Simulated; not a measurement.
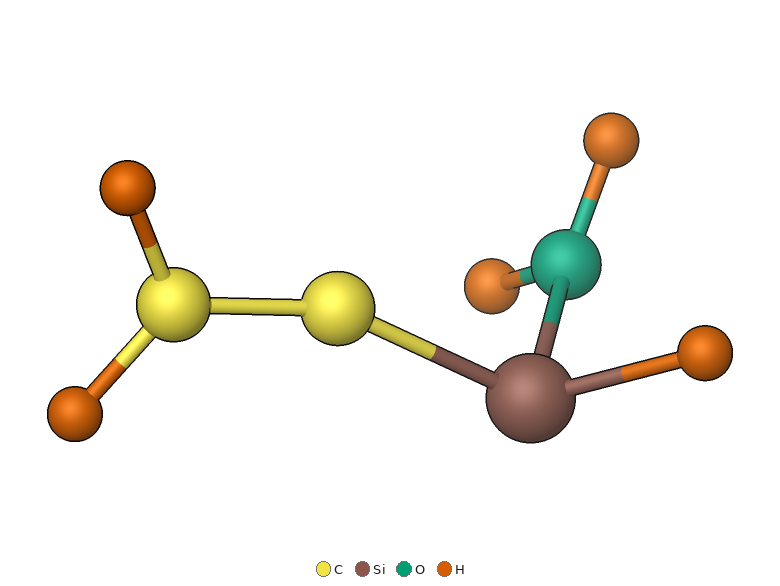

A ball-and-stick model of a molecule.

Charge +1, singlet. Computed geometry: PBE-D4/def2-SVP optimisation. No frequency run is at hand to confirm it as a minimum.

### What is the molecular formula?

C₂H₅OSi⁺, 9 atoms: 2 carbon, 5 hydrogen, 1 oxygen and 1 silicon.

### Give the symmetry (Schoenflies symbol).

C1.

### How many atoms are distinct by symmetry?

9: 1 C, 1 C, 1 Si, 1 O, 1 H, 1 H, 1 H, 1 H, 1 H.

Run time: the run behind this (9 atoms in its input) took 53 s (wall time) on 2 threads of virtual AMD Turin. The host was shared, so the time is rough. The program was a development build.
